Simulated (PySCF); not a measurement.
## Electronic structure of C₃H₉NO₂Si₂ in real space

```yaml
atoms:
  - { symbol: C, position_ang: [1.9595, 1.4179, 1.1756] }
  - { symbol: N, position_ang: [1.5957, 0.5951, 0.3026] }
  - { symbol: C, position_ang: [1.6801, -0.8018, 0.5313] }
  - { symbol: Si, position_ang: [-0.1359, -1.4221, 0.6427] }
  - { symbol: Si, position_ang: [-1.2780, -0.4361, -1.1005] }
  - { symbol: O, position_ang: [-2.7674, -1.0882, -1.0626] }
  - { symbol: C, position_ang: [-1.5174, 1.4531, -0.8615] }
  - { symbol: O, position_ang: [-2.6170, 1.9194, -0.6678] }
  - { symbol: H, position_ang: [2.4041, 1.1394, 2.1374] }
  - { symbol: H, position_ang: [1.8386, 2.4723, 0.9762] }
  - { symbol: H, position_ang: [2.1550, -1.2559, -0.3390] }
  - { symbol: H, position_ang: [2.2611, -1.0649, 1.4255] }
  - { symbol: H, position_ang: [-0.6100, -1.0537, 1.9899] }
  - { symbol: H, position_ang: [-0.0752, -2.8920, 0.6299] }
  - { symbol: H, position_ang: [-0.7236, -0.5561, -2.4580] }
  - { symbol: H, position_ang: [-3.5387, -0.5384, -1.1968] }
  - { symbol: H, position_ang: [-0.6378, 2.1241, -0.8827] }
```

Geometry: GFN2-xTB.

The calculation used PySCF 2.14.0, PBE0/pcSseg-1, SCF density, gas phase, non-relativistic.

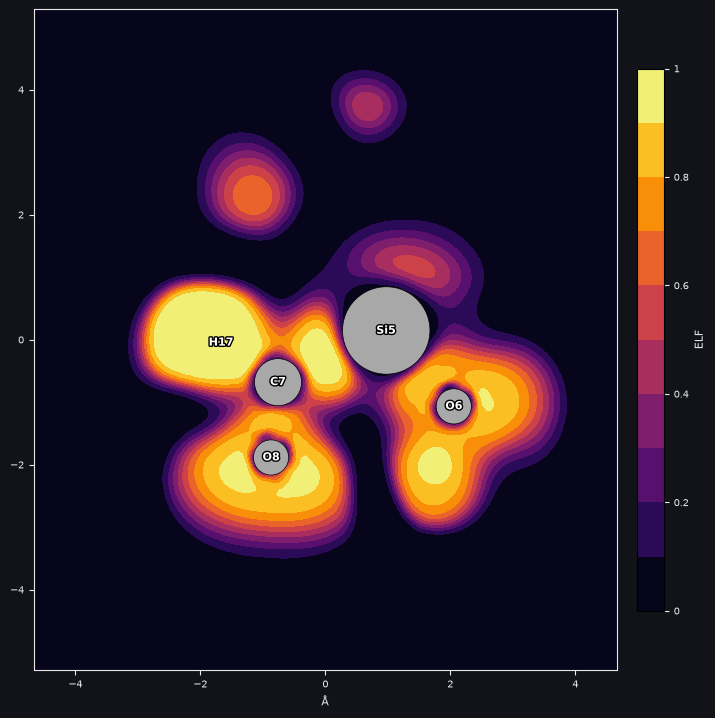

Figure 1. Electron localisation function on the plane of atoms Si5, C7 and H17. Grey discs cover the atomic cores.

### What do the fields say about this system?

Atoms in the plane: Si, O, C and H.
C–O (1.21 Å): the ELF peaks at about 0.85 between the atoms; a multiple bond.
Si–O (1.63 Å): the ELF peaks at about 0.85 between the atoms; a short, strongly polar bond.
C–Si (1.92 Å): the ELF peaks at about 1 between the atoms: a covalent bond.
The ELF also peaks beside O8 and O6, away from the bonds: lone-pair regions.

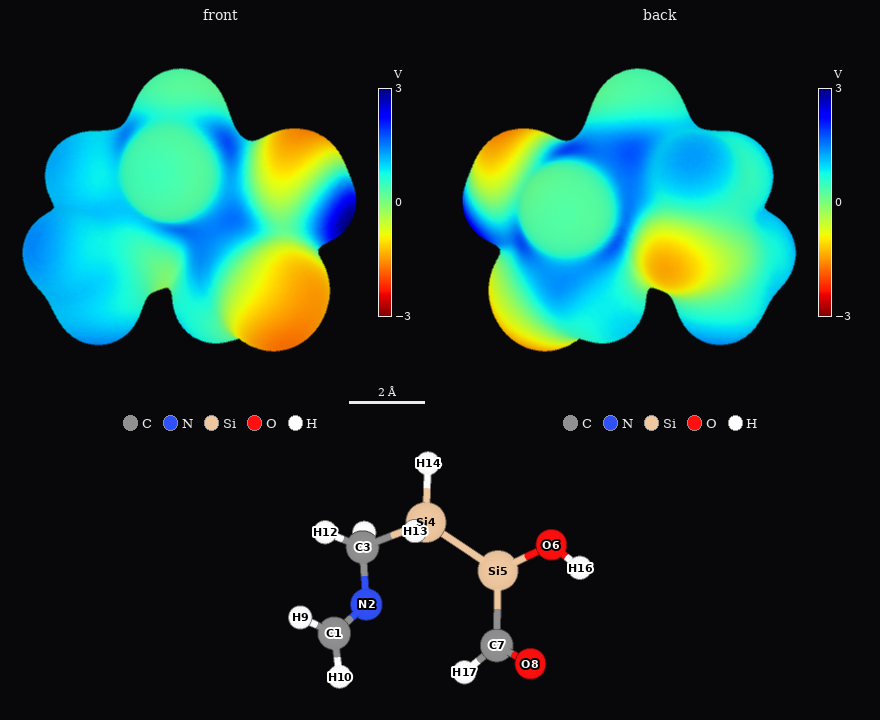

Figure 2. The molecular electrostatic potential painted on the density surface at 0.004 e/bohr³, seen from the front and from behind; the colour scale runs from red (negative) to blue (positive). The bare structure is drawn below in the same view.

### Describe the electrostatic potential map.

The most negative region (about −1.7 V) lies over O8, the most positive (about +2.8 V) over H16. O8 is a likely acceptor of a hydrogen bond.

Run time: the PBE0/pcSseg-1 NMR shielding run behind this (17 atoms in its input) took 49 s (wall time) on one thread of Arm Neoverse V1, with a peak memory of 0.86 GiB. The host was shared with other jobs, which can slow a run.
